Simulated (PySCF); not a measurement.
**Polarizability calculation, with input and output: C₂H₅ClSi**

System: C₂H₅ClSi, SMILES C=C[SiH2]Cl.
Method: HF/STO-3G, RHF (PySCF 2.14.0).

The geometry comes from this level: PBE0-D4/def2-TZVP.

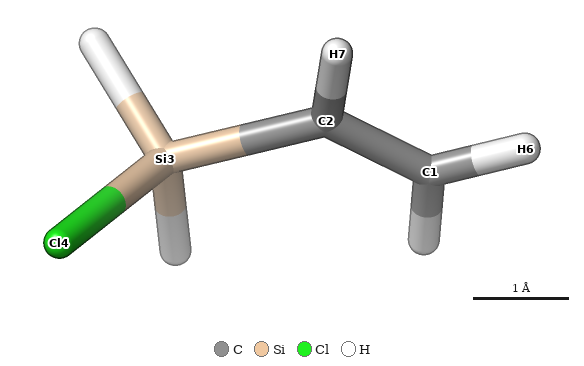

Fig. 1: The input geometry (stick view, seen at a tilt; atoms are numbered from 1 in the order of the input).

## The input (job.py)
```python
import numpy
from pyscf import gto, scf
from pyscf.prop.polarizability import rhf

mol = gto.M(
    atom='input.xyz',
    basis='sto-3g',
    charge=0,
    spin=0,
    max_memory=1860,
    verbose=4,
)

mf = scf.RHF(mol)
mf.conv_tol = 1e-10
mf.kernel()
if not mf.converged:
    mf = mf.newton().run(mf.mo_coeff, mf.mo_occ)

etot = mf.e_tot
print('E(%s) = %.9f' % ('HF', etot))
pol = rhf.Polarizability(mf)
alpha = pol.polarizability()
print('isotropic polarizability %.4f bohr^3' % (numpy.trace(alpha) / 3))
alpha_w = pol.polarizability_with_freq(freq=0.0774)
beta = pol.hyper_polarizability()
```

## File input.xyz
```
9

C      0.396300     1.358000    -0.670900
C      0.503500     0.462500     0.307200
Si    -0.556200    -1.050900     0.359200
Cl     0.613200    -2.745400     0.263100
H     -0.307800     1.229100    -1.488500
H      1.004400     2.257700    -0.701800
H      1.229100     0.635300     1.099800
H     -1.324800    -1.144200     1.623700
H     -1.469200    -1.048400    -0.808900
```

Run on 1 thread of Arm Neoverse V2, 24 GiB of memory available, shared host.

Run as:
```bash
OMP_NUM_THREADS=1 python job.py
```

## Log
```
PySCF version 2.14.0

[INPUT] num. atoms = 9
[INPUT] num. electrons = 48
[INPUT] charge = 0
[INPUT] spin (= nelec alpha-beta = 2S) = 0
[INPUT] symmetry False subgroup None
[INPUT] Mole.unit = angstrom
[INPUT] Symbol           X                Y                Z      unit          X                Y                Z       unit  Magmom
[INPUT]  1 C      0.396300000000   1.358000000000  -0.670900000000 AA    0.748898463165   2.566248077159  -1.267817256971 Bohr   0.0
[INPUT]  2 C      0.503500000000   0.462500000000   0.307200000000 AA    0.951477103719   0.873998332611   0.580523865466 Bohr   0.0
[INPUT]  3 Si    -0.556200000000  -1.050900000000   0.359200000000 AA   -1.051065670483  -1.985913184305   0.678789623944 Bohr   0.0
[INPUT]  4 Cl     0.613200000000  -2.745400000000   0.263100000000 AA    1.158780059583  -5.188054102381   0.497186943373 Bohr   0.0
[INPUT]  5 H     -0.307800000000   1.229100000000  -1.488500000000 AA   -0.581657701141   2.322662379703  -2.812857336415 Bohr   0.0
[INPUT]  6 H      1.004400000000   2.257700000000  -0.701800000000 AA    1.898040919513   4.266434671431  -1.326209794220 Bohr   0.0
[INPUT]  7 H      1.229100000000   0.635300000000   1.099800000000 AA    2.322662379703   1.200543006936   2.078320791797 Bohr   0.0
[INPUT]  8 H     -1.324800000000  -1.144200000000   1.623700000000 AA   -2.503509169824  -2.162224631727   3.068348308456 Bohr   0.0
[INPUT]  9 H     -1.469200000000  -1.048400000000  -0.808900000000 AA   -2.776385622211  -1.981188868994  -1.528599462161 Bohr   0.0

nuclear repulsion = 194.221231499528
number of shells = 21
number of NR pGTOs = 99
number of NR cGTOs = 33
basis = sto-3g
ecp = {}

******** <class 'pyscf.scf.hf.RHF'> ********
method = RHF
initial guess = minao
damping factor = 0
level_shift factor = 0
DIIS = <class 'pyscf.scf.diis.CDIIS'>
diis_start_cycle = 1
diis_space = 8
diis_damp = 0
SCF conv_tol = 1e-10
SCF conv_tol_grad = None
SCF max_cycles = 50
direct_scf = True
direct_scf_tol = 1e-13
Set gradient conv threshold to 1e-05
Initial guess from minao.
init E= -817.78230709663
  HOMO = -0.260632078571324  LUMO = 0.113858229967761  gap/eV = 10.19040
cycle= 1 E= -817.886923778927  delta_E= -0.105  |g|= 0.247  |ddm|= 3.48
  HOMO = -0.328744318304978  LUMO = 0.259540945823501  gap/eV = 16.00806
cycle= 2 E= -817.919597854011  delta_E= -0.0327  |g|= 0.0596  |ddm|= 0.575
  HOMO = -0.340091786727659  LUMO = 0.270375798442803  gap/eV = 16.61167
cycle= 3 E= -817.921183812347  delta_E= -0.00159  |g|= 0.0195  |ddm|= 0.127
  HOMO = -0.337926277977312  LUMO = 0.27208912678953  gap/eV = 16.59936
cycle= 4 E= -817.921339861036  delta_E= -0.000156  |g|= 0.00673  |ddm|= 0.0383
  HOMO = -0.338134526669496  LUMO = 0.271747416862394  gap/eV = 16.59573
cycle= 5 E= -817.921354275508  delta_E= -1.44e-05  |g|= 0.00107  |ddm|= 0.00973
  HOMO = -0.338164559853278  LUMO = 0.27169435047074  gap/eV = 16.59511
cycle= 6 E= -817.92135518366  delta_E= -9.08e-07  |g|= 0.000412  |ddm|= 0.00284
  HOMO = -0.338087466548202  LUMO = 0.271755516173477  gap/eV = 16.59467
cycle= 7 E= -817.921355296811  delta_E= -1.13e-07  |g|= 6.71e-05  |ddm|= 0.00116
  HOMO = -0.338111834137772  LUMO = 0.271731116370471  gap/eV = 16.59467
cycle= 8 E= -817.921355299668  delta_E= -2.86e-09  |g|= 1.14e-05  |ddm|= 0.000182
  HOMO = -0.338108185891581  LUMO = 0.271734539799004  gap/eV = 16.59467
cycle= 9 E= -817.921355299753  delta_E= -8.5e-11  |g|= 1.73e-06  |ddm|= 3.24e-05
  HOMO = -0.338108730715842  LUMO = 0.27173416367339  gap/eV = 16.59467
```

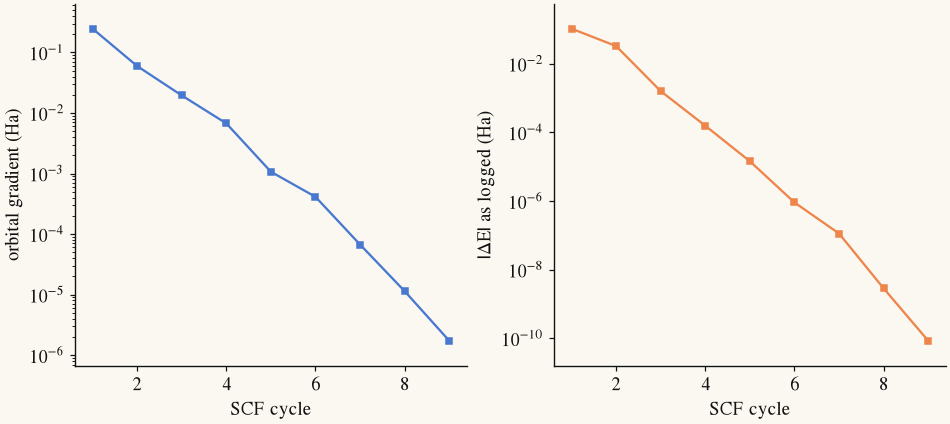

Fig. 2: Convergence of the self-consistent field: orbital gradient and size of the energy change against the SCF cycle. The residual falls at every step.

```
Extra cycle  E= -817.921355299757  delta_E= -3.87e-12  |g|= 7.48e-07  |ddm|= 3.32e-06
converged SCF energy = -817.921355299757
E(HF) = -817.921355300
Isotropic polarizability 25.8186344365
Polarizability anisotropy 13.8919155566
isotropic polarizability 25.8186 bohr^3
```

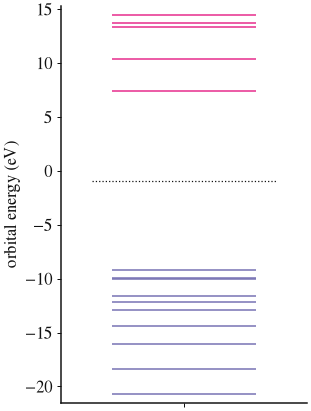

Fig. 3: Orbital energies near the frontier; the dotted line parts filled from empty levels, and levels within 0.02 eV of each other stand side by side. Highest filled −9.20 eV, lowest empty 7.39 eV, 16.59 eV apart.

## Summary

| quantity | value |
| --- | --- |
| outcome | converged |
| total energy | −817.921355 hartree |
| basis functions | 33 |
| HOMO | −9.20 eV |
| LUMO | 7.39 eV |
| dipole moment | 3.05 D |
| wall time | 1.1 s |
| peak memory | 0.11 GiB |
